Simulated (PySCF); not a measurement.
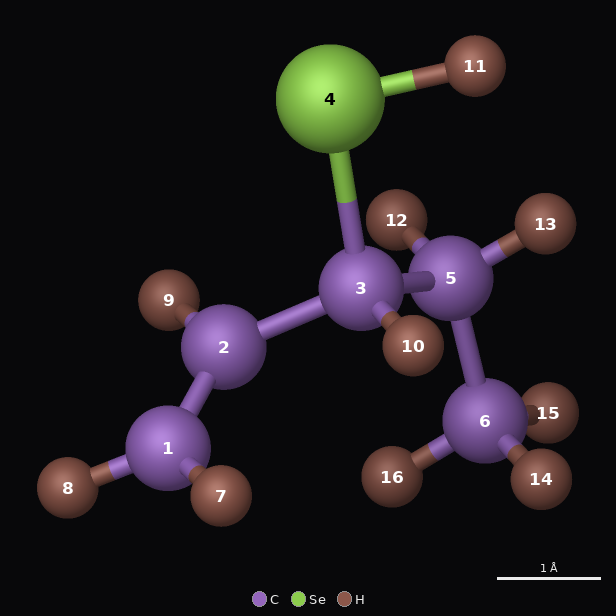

The atoms are numbered. Geometry: an end point of a reaction path computed with GFN2-xTB.

List the bonds and their lengths.

```csv
bond,length (Å),order
C1–C2,1.321,double
C1–H7,1.078,single
C1–H8,1.077,single
C2–C3,1.486,single
C2–H9,1.083,single
C3–Se4,2.020,single
C3–C5,1.522,single
C3–H10,1.094,single
Se4–H11,1.449,single
C5–C6,1.524,single
C5–H12,1.092,single
C5–H13,1.094,single
C6–H14,1.088,single
C6–H15,1.087,single
C6–H16,1.088,single
```

The PBE0/pcSseg-1 NMR shielding run behind this (16 atoms in its input) took 20 s of wall time on one thread of Intel Xeon Platinum 8581C, with a peak memory of 0.87 GiB. The host was shared with other jobs.
